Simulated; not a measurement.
Geometry relaxation, with input and output: BSiH$_{5}$Cl$_{2}$

- system: BSiH$_{5}$Cl$_{2}$
- method: RHF/cc-pVDZ

The input holds or restrains some coordinates. It belongs to a series of runs on one base structure; here: pulled along the bonds that form and break, towards end B. Figures and captions count atoms from 1; the log counts them from 0 in places.

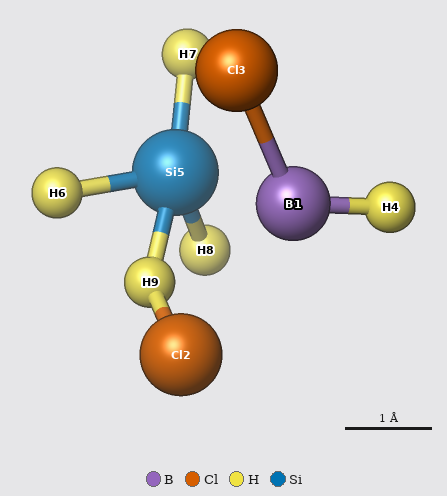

*The structure as given in the input (ball-and-stick view, seen at an oblique angle; atoms are numbered from 1 in the order of the input).*

Bond lengths as drawn: B–Cl 1.86 Å, B–H 1.19 Å, Cl–H 1.34 Å and H–Si 1.42 to 1.46 Å.

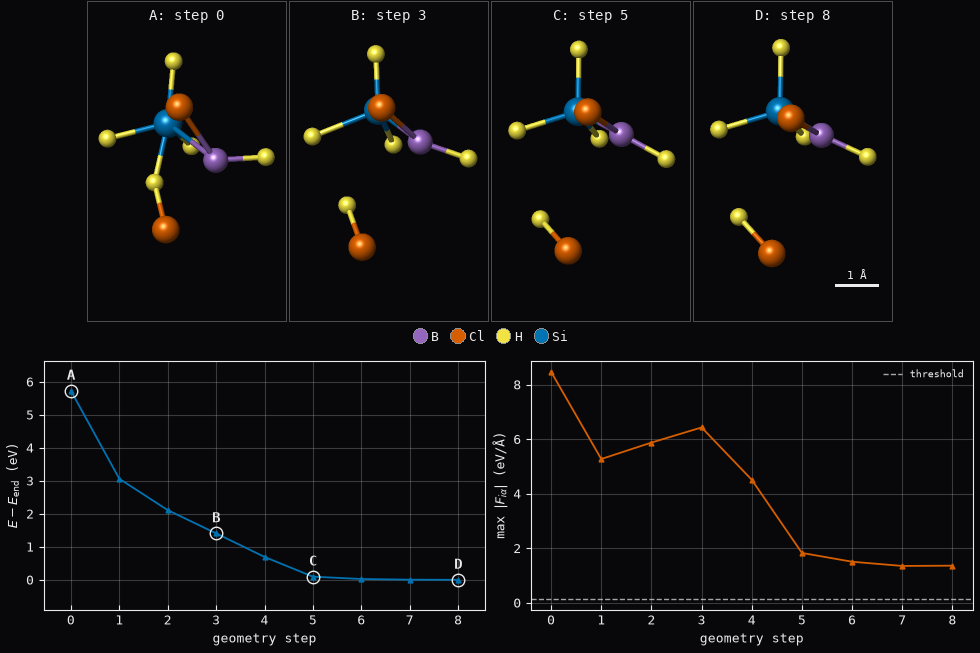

*Frames of the restrained relaxation (ball-and-stick view, seen at a tilt) above the curves, on which the letters mark them (the first geometry is step 0 here and step 1 in the log).*

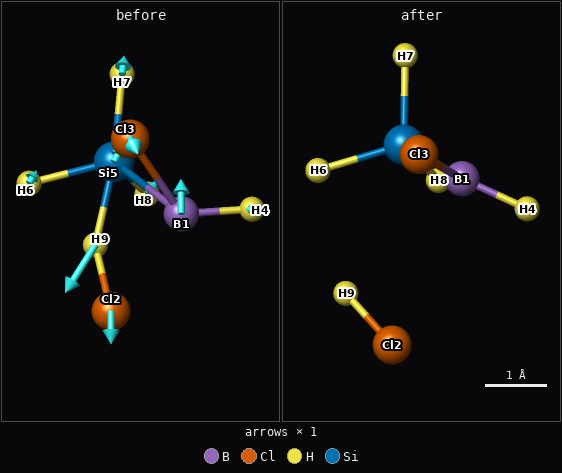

*Before (left) and after (right) the restrained relaxation, at one scale (ball-and-stick view, seen at a tilt). The teal arrows give the displacements, at true length.*

The atom that moves furthest after the best rigid fit is H9 (0.97 Å). By element the largest moves are H 0.97 Å, B 0.61 Å, Cl 0.57 Å, Si 0.33 Å. Distances before and after: Si5–H9 1.421 → 2.671 Å, B1–Si5 2.250 → 1.983 Å, B1–Cl3 1.860 → 1.777 Å, Si5–H6 1.460 → 1.493 Å. Bonds break: Si5–H9 (1.42 → 2.67 Å). Among the angles that change: Cl3–B1–Si5 88.5° → 118.3°, H4–B1–Si5 110.0° → 125.8°, Cl3–B1–H4 120.0° → 115.7°. After 8 geometry steps the energy has fallen by 5.727 eV. Largest force component: 8.5 eV/Å at the start, 1.4 eV/Å at the end. (Atoms are counted from 1 in the order of the input.)

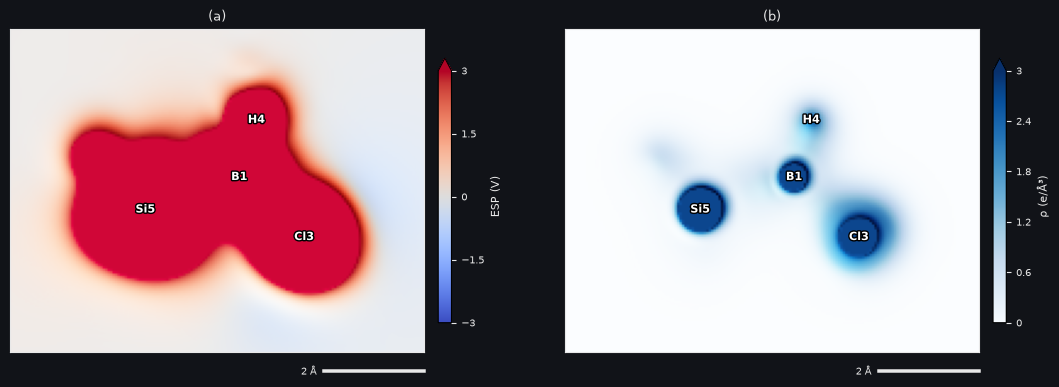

*(a) electrostatic potential; (b) total electron density on the plane of atoms H4, B1 and Si5.*

B–H (1.19 Å): ρ is about 1.3 e/Å³ halfway.

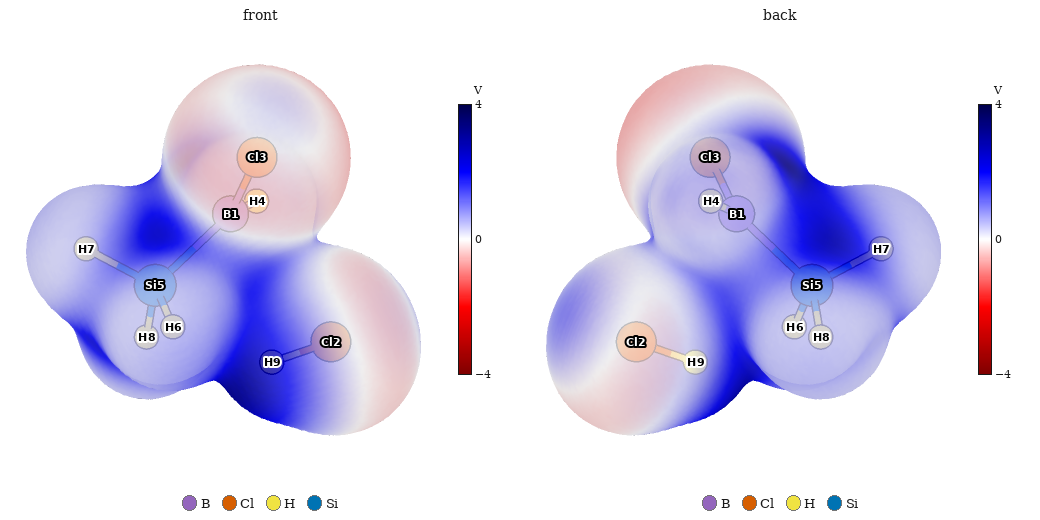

*The molecular electrostatic potential painted on the density surface at 0.004 e/bohr³, seen face on and from behind; the colour scale runs from red (negative) to blue (positive).*

The input and output of the run follow.

Input:
```yaml
crystal:
  periodic: [false, false, false]
  atoms:
    - { symbol: B, position_ang: [0.0, 0.0, 0.0] }
    - { symbol: Cl, position_ang: [0.0, 0.0, 2.21] }
    - { symbol: Cl, position_ang: [1.6108, 0.0, -0.93] }
    - { symbol: H, position_ang: [-1.0305, 0.0, -0.595] }
    - { symbol: Si, position_ang: [0.4799, 2.0806, 0.7095] }
    - { symbol: H, position_ang: [1.5736, 2.0261, 1.6751] }
    - { symbol: H, position_ang: [0.877, 2.9042, -0.4288] }
    - { symbol: H, position_ang: [-0.6992, 2.6635, 1.3432] }
    - { symbol: H, position_ang: [0.2901, 1.2579, 1.8528] }
basis:
  gaussian: { orbitals: cc-pVDZ }
hamiltonian:
  xc: hf
relax:
  f_tol: 0.15
  max_steps: 25
  restrain:
    - { distance: [0, 4], at: 1.95, k: 30.0 }
    - { distance: [8, 1], at: 1.37, k: 30.0 }
    - { distance: [0, 1], at: 3.06, k: 30.0 }
    - { distance: [8, 4], at: 2.66, k: 30.0 }
output:
  orbitals: {}
```

Launch command:
```bash
dft run input.yaml --threads 2 --pin off --max-ram 3072MiB --backend cpu --events-out ev --progress --plain --runs-dir out
```

Output:
```
The last accepted step is kept in [file] (removed where the run ends without a failure and the disk answers)
Engine: dft, aarch64-unknown-linux-gnu
Functional definition: HF
  exchange = exact_x
  correlation = 0
1039 factors; integrals over basis functions are off by at most 3.5e-4 eV
mean field evaluation 1: about -33613.2477 eV, gradient 1.9e1 eV
mean field evaluation 2: about -33613.3546 eV, gradient 1.9e1 eV
mean field evaluation 4: about -33615.0925 eV, gradient 2.9e0 eV
mean field evaluation 8: about -33615.1573 eV, gradient 1.6e-1 eV
mean field -33615.15783725 eV, -1235.3342653467 hartree, gradient 3.0e-5 eV, S^2 0.000000; 0 other end points of the search recorded, 0 dependent functions left out
the calculation of the forces begins
reference -33615.15783725 eV, -1235.3342653467 hartree; 29, 29 occupied and 64, 64 virtual orbitals, 1039 factors
relax step   1: F+E_penalty+E_count = -33615.15783725 eV  Δ(F+E_penalty+E_count) = +0.000e0 eV  max|allowed force component| = 8.468e0 eV/Å  E_restraint = 35.21866845 eV  max|allowed force component, restraints' pulls added| = 4.120e1 eV/Å  Δτ_max = 0.0000 Å  (38 SCF iters, accepted)
  distance B 0 - Si 4 = 2.2500 Å
  distance H 8 - Cl 1 = 1.3394 Å
  distance B 0 - Cl 1 = 2.2100 Å
  distance H 8 - Si 4 = 1.4213 Å
these checks for a lower state are left out or cut short: starts, cluster_reference, orbital_swaps, neighbouring_geometries, increment
1039 factors; integrals over basis functions are off by at most 4.7e-4 eV
mean field evaluation 16: about -33617.8234 eV, gradient 5.3e-3 eV
mean field -33617.82344577 eV, -1235.4322246529 hartree, gradient 4.6e-5 eV, S^2 0.000000; 0 other end points of the search recorded, 0 dependent functions left out
[... from here on the field's lines of each further geometry are left out, up to the last ...]
relax step   2: F+E_penalty+E_count = -33617.82344577 eV  Δ(F+E_penalty+E_count) = -2.666e0 eV  max|allowed force component| = 5.272e0 eV/Å  E_restraint = 17.53945720 eV  max|allowed force component, restraints' pulls added| = 2.388e1 eV/Å  Δτ_max = 0.1924 Å  (34 SCF iters, accepted)
relax step   3: F+E_penalty+E_count = -33618.77376879 eV  Δ(F+E_penalty+E_count) = -9.503e-1 eV  max|allowed force component| = 5.875e0 eV/Å  E_restraint = 7.02663064 eV  max|allowed force component, restraints' pulls added| = 1.518e1 eV/Å  Δτ_max = 0.1947 Å  (32 SCF iters, accepted)
relax step   4: F+E_penalty+E_count = -33619.47775051 eV  Δ(F+E_penalty+E_count) = -7.040e-1 eV  max|allowed force component| = 6.430e0 eV/Å  E_restraint = 1.96343160 eV  max|allowed force component, restraints' pulls added| = 8.690e0 eV/Å  Δτ_max = 0.1948 Å  (33 SCF iters, accepted)
relax step   5: F+E_penalty+E_count = -33620.19144970 eV  Δ(F+E_penalty+E_count) = -7.137e-1 eV  max|allowed force component| = 4.511e0 eV/Å  E_restraint = 0.27965479 eV  max|allowed force component, restraints' pulls added| = 3.599e0 eV/Å  Δτ_max = 0.1947 Å  (34 SCF iters, accepted)
relax step   6: F+E_penalty+E_count = -33620.78909916 eV  Δ(F+E_penalty+E_count) = -5.976e-1 eV  max|allowed force component| = 1.829e0 eV/Å  E_restraint = 0.03960429 eV  max|allowed force component, restraints' pulls added| = 8.691e-1 eV/Å  Δτ_max = 0.1947 Å  (31 SCF iters, accepted)
relax step   7: F+E_penalty+E_count = -33620.85955641 eV  Δ(F+E_penalty+E_count) = -7.046e-2 eV  max|allowed force component| = 1.507e0 eV/Å  E_restraint = 0.04176805 eV  max|allowed force component, restraints' pulls added| = 3.035e-1 eV/Å  Δτ_max = 0.1121 Å  (32 SCF iters, accepted)
relax step   8: F+E_penalty+E_count = -33620.88017369 eV  Δ(F+E_penalty+E_count) = -2.062e-2 eV  max|allowed force component| = 1.352e0 eV/Å  E_restraint = 0.05042842 eV  max|allowed force component, restraints' pulls added| = 1.686e-1 eV/Å  Δτ_max = 0.1351 Å  (32 SCF iters, accepted)
the calculation of the forces begins
reference -33620.88511658 eV, -1235.5447389800 hartree; 29, 29 occupied and 64, 64 virtual orbitals, 1039 factors
relax step   9: F+E_penalty+E_count = -33620.88511658 eV  Δ(F+E_penalty+E_count) = -4.943e-3 eV  max|allowed force component| = 1.362e0 eV/Å  E_restraint = 0.04994384 eV  max|allowed force component, restraints' pulls added| = 4.545e-2 eV/Å  Δτ_max = 0.0471 Å  (32 SCF iters, accepted)
  distance B 0 - Si 4 = 1.9833 Å
  distance H 8 - Cl 1 = 1.3245 Å
  distance B 0 - Cl 1 = 3.0667 Å
  distance H 8 - Si 4 = 2.6705 Å
1039 factors; integrals over basis functions are off by at most 5.9e-4 eV
mean field -33620.88511658 eV, -1235.5447389800 hartree, gradient 3.7e-5 eV, S^2 0.000000; 1 other end points of the search recorded, 0 dependent functions left out
the calculation of the forces begins
reference -33620.88511658 eV, -1235.5447389800 hartree; 29, 29 occupied and 64, 64 virtual orbitals, 1039 factors
Total energy: -33620.88511658 eV, -1235.5447389800 hartree
Atom 0 at     0.136876     0.477131    -0.336960 Å, force    -0.170634    -0.893543    -0.612163 eV/Å
Atom 1 at    -0.176661    -0.385733     2.589130 Å, force     0.655748     1.134313     0.237827 eV/Å
Atom 2 at     1.552588    -0.435141    -0.903183 Å, force    -0.008046    -0.010490     0.007962 eV/Å
Atom 3 at    -0.924177    -0.022288    -0.561487 Å, force     0.045449     0.035921     0.010591 eV/Å
Atom 4 at     0.430319     2.276120     0.444598 Å, force     0.138530     1.089453     0.150222 eV/Å
Atom 5 at     1.494906     2.209161     1.489080 Å, force     0.014641     0.007926     0.015769 eV/Å
Atom 6 at     0.895239     3.215512    -0.613802 Å, force    -0.011661     0.013087    -0.002714 eV/Å
Atom 7 at    -0.791227     2.836448     1.086305 Å, force     0.000203    -0.015067    -0.012939 eV/Å
Atom 8 at     0.483838     0.761090     2.643119 Å, force    -0.664230    -1.361600     0.205444 eV/Å
Dipole moment:    -0.082984     0.280766     0.093904 e Å
```

Trajectory as extended XYZ (Å, eV, eV/Å), 9 frames, from step=1 to step=9:
```
9
Properties=species:S:1:pos:R:3:forces:R:3 step=1 energy=-33615.15784
B     0.0000    0.0000    0.0000    1.8625   6.1144  -0.9707
Cl    0.0000    0.0000    2.2100   -0.7006  -2.5245   1.7455
Cl    1.6108    0.0000   -0.9300   -0.0738  -2.1385   0.1490
H    -1.0305    0.0000   -0.5950   -0.2494  -1.5137   0.6692
Si    0.4799    2.0806    0.7095   -0.5710   3.0491  -8.4681
H     1.5736    2.0261    1.6751    0.3905   0.1716   0.3997
H     0.8770    2.9042   -0.4288    0.2877   0.7146  -0.1869
H    -0.6992    2.6635    1.3432   -0.3126   0.5480   0.6907
H     0.2901    1.2579    1.8528   -0.6332  -4.4210   5.9716
9
Properties=species:S:1:pos:R:3:forces:R:3 step=2 energy=-33617.82345
B     0.0209    0.1088   -0.1130    1.6167   5.2721  -0.6501
Cl   -0.0131   -0.0526    2.3742   -0.4661  -1.3908   0.9806
Cl    1.6254   -0.0196   -0.9404    0.1279  -2.0622  -0.3268
H    -1.0392   -0.0132   -0.5971   -0.3950  -1.5959   0.1938
Si    0.4809    2.1246    0.5488   -1.6403  -1.7144   1.2591
H     1.5626    2.0295    1.6606   -0.4467   0.2558  -0.9919
H     0.8866    2.9275   -0.4545    1.0147   2.2514  -2.4857
H    -0.6934    2.6659    1.3400    0.2898   0.3042  -0.2766
H     0.2710    1.1615    2.0182   -0.1010  -1.3202   2.2975
9
Properties=species:S:1:pos:R:3:forces:R:3 step=3 energy=-33618.77377
B     0.0436    0.2194   -0.2199    0.6119   3.6986  -0.4817
Cl   -0.0282   -0.1105    2.5030   -0.4286  -1.2395   0.6307
Cl    1.6321   -0.0428   -0.9495    0.4815  -1.9354  -0.6607
H    -1.0426   -0.0318   -0.5978   -0.0393  -1.3605   0.0817
Si    0.4710    2.1476    0.4263   -2.0532  -2.8971   5.8752
H     1.5522    2.0325    1.6402   -0.7995   0.2602  -1.7672
H     0.9015    2.9602   -0.4945    1.5473   3.2717  -3.6333
H    -0.6868    2.6675    1.3301    0.5481   0.1937  -0.9426
H     0.2589    1.0900    2.1989    0.1318   0.0082   0.8979
9
Properties=species:S:1:pos:R:3:forces:R:3 step=4 energy=-33619.47775
B     0.0572    0.3198   -0.3024   -0.0750   1.7962  -0.6683
Cl   -0.0496   -0.1891    2.5955   -0.1861  -0.3084   0.2618
Cl    1.6404   -0.0781   -0.9623    0.3286  -1.6034  -0.5965
H    -1.0374   -0.0547   -0.5956    0.4423  -0.9099   0.0883
Si    0.4523    2.1698    0.3558   -1.4147  -1.8518   6.4297
H     1.5368    2.0371    1.6000   -0.8874   0.1982  -1.9320
H     0.9251    3.0118   -0.5490    1.3022   2.8019  -2.9632
H    -0.6798    2.6734    1.3071    0.4632   0.1996  -1.1470
H     0.2568    1.0421    2.3877    0.0269  -0.3224   0.5272
9
Properties=species:S:1:pos:R:3:forces:R:3 step=5 energy=-33620.19145
B     0.0636    0.3977   -0.3515   -0.0242   0.3362  -0.8025
Cl   -0.0753   -0.2701    2.6252    0.2045   1.0487   0.1662
Cl    1.6416   -0.1341   -0.9776   -0.1681  -1.0243  -0.3168
H    -1.0139   -0.0814   -0.5887    0.5995  -0.4402   0.0634
Si    0.4410    2.2054    0.3523   -0.4427  -0.6276   4.5114
H     1.5159    2.0426    1.5319   -0.6571   0.1783  -1.4696
H     0.9443    3.0705   -0.6002    0.6286   1.6553  -1.6411
H    -0.6826    2.6942    1.2665    0.1669   0.3183  -0.8511
H     0.2672    1.0074    2.5790   -0.3073  -1.4446   0.3401
9
Properties=species:S:1:pos:R:3:forces:R:3 step=6 energy=-33620.78910
B     0.1132    0.4666   -0.3931   -0.6011  -0.5811  -0.1699
Cl   -0.1170   -0.3257    2.5735    0.4548   1.4993   0.5125
Cl    1.5862   -0.2751   -0.9944    0.3574  -0.4764  -0.3381
H    -0.9268   -0.1130   -0.5630    0.2755   0.1338  -0.0501
Si    0.4411    2.2380    0.4404   -0.1244   0.5337   0.7781
H     1.5537    2.0689    1.4389   -0.1563   0.1417  -0.1664
H     0.9017    3.1417   -0.6056    0.1194   0.5656  -0.3720
H    -0.7420    2.7963    1.1821    0.2099   0.0125  -0.1866
H     0.2916    0.9346    2.7579   -0.5352  -1.8291  -0.0074
9
Properties=species:S:1:pos:R:3:forces:R:3 step=7 energy=-33620.85956
B     0.1251    0.4746   -0.3478    0.0825  -1.0245  -0.7442
Cl   -0.1590   -0.3652    2.5857    0.5176   1.2561   0.3385
Cl    1.5559   -0.3808   -0.9731    0.0686  -0.0064   0.0179
H    -0.8928   -0.0931   -0.5672   -0.2350   0.1076   0.0805
Si    0.4406    2.2599    0.4430    0.1035   1.1164   0.3090
H     1.5464    2.1521    1.4410   -0.0239   0.0295   0.0103
H     0.8848    3.2125   -0.6067   -0.0348   0.0597  -0.0646
H    -0.7512    2.8196    1.1510    0.0717  -0.0317  -0.0697
H     0.3520    0.8528    2.7109   -0.5503  -1.5066   0.1223
9
Properties=species:S:1:pos:R:3:forces:R:3 step=8 energy=-33620.88017
B     0.1192    0.4791   -0.3364    0.0349  -0.9083  -0.6032
Cl   -0.1406   -0.3978    2.5906    0.5526   1.1128   0.2586
Cl    1.5454   -0.3997   -0.9334    0.0095  -0.0331  -0.0038
H    -0.9232   -0.0499   -0.5489   -0.1175   0.0343   0.0122
Si    0.4308    2.2720    0.4475    0.0630   1.1537   0.1062
H     1.4818    2.1930    1.5028    0.0152   0.0020   0.0240
H     0.9260    3.1964   -0.6115   -0.0188   0.0086   0.0135
H    -0.7923    2.8582    1.0665    0.0317  -0.0181   0.0013
H     0.4545    0.7811    2.6597   -0.5706  -1.3520   0.1912
9
Properties=species:S:1:pos:R:3:forces:R:3 step=9 energy=-33620.88512
B     0.1369    0.4771   -0.3370   -0.1706  -0.8935  -0.6122
Cl   -0.1767   -0.3857    2.5891    0.6557   1.1343   0.2378
Cl    1.5526   -0.4351   -0.9032   -0.0080  -0.0105   0.0080
H    -0.9242   -0.0223   -0.5615    0.0454   0.0359   0.0106
Si    0.4303    2.2761    0.4446    0.1385   1.0895   0.1502
H     1.4949    2.2092    1.4891    0.0146   0.0079   0.0158
H     0.8952    3.2155   -0.6138   -0.0117   0.0131  -0.0027
H    -0.7912    2.8364    1.0863    0.0002  -0.0151  -0.0129
H     0.4838    0.7611    2.6431   -0.6642  -1.3616   0.2054
```

Key numbers:

| quantity | value |
| --- | --- |
| outcome | converged under the restraints of the input |
| total energy | −33620.8851 eV |
| mean-field energy | −33620.8851 eV |
| largest force (length of the vector) at the end, held atoms and coordinates included | 1.529 eV/Å |
| hardware | 2 threads of Arm Neoverse V1, 24 GiB of memory available, shared host |
| wall time | 15 s (CPU time 28 s) |
| peak memory | 0.19 GiB |
